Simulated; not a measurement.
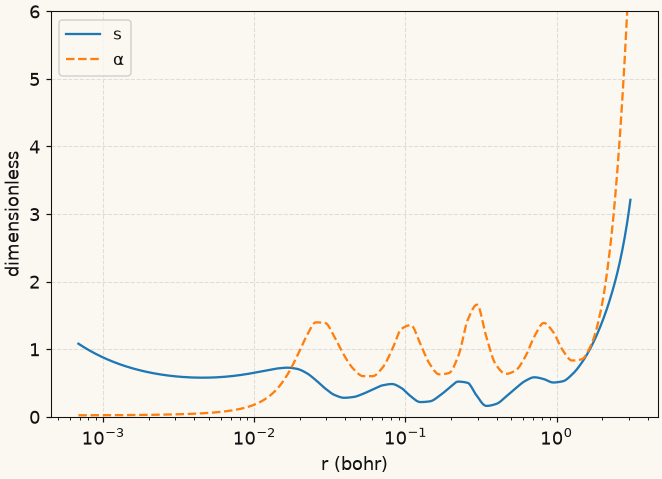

The tantalum ion Ta³⁺ in the configuration [Xe] 4f14 5d2 (both spins equally filled). The calculation used the in-house radial solver at this level: scalar-relativistic Kohn-Sham, PBE, spin-polarised, spherical densities, finite nucleus.

The plot shows the reduced density gradient s and the kinetic indicator α = (τ − τW)/τunif, the ingredients of GGAs and meta-GGAs.

**What does the plot show?**

s starts near 1.08 at the inner end, has maxima between the shells at r = 0.016 bohr (0.73), 0.081 bohr (0.48), 0.22 bohr (0.52) and 0.71 bohr (0.58), and grows in the tail, to 3.2 at 3.1 bohr. α peaks at r = 0.026 bohr (1.4), 0.11 bohr (1.4), 0.30 bohr (1.7) and 0.82 bohr (1.4), where shells overlap, and is small where one s orbital dominates. In the tail α rises again, to 7.1 at the end, as it does where the highest occupied level has l > 0.

Time and hardware: the run behind this took 0.38 s of wall time on one thread of Arm Neoverse N1. The host was shared, so the time is rough.
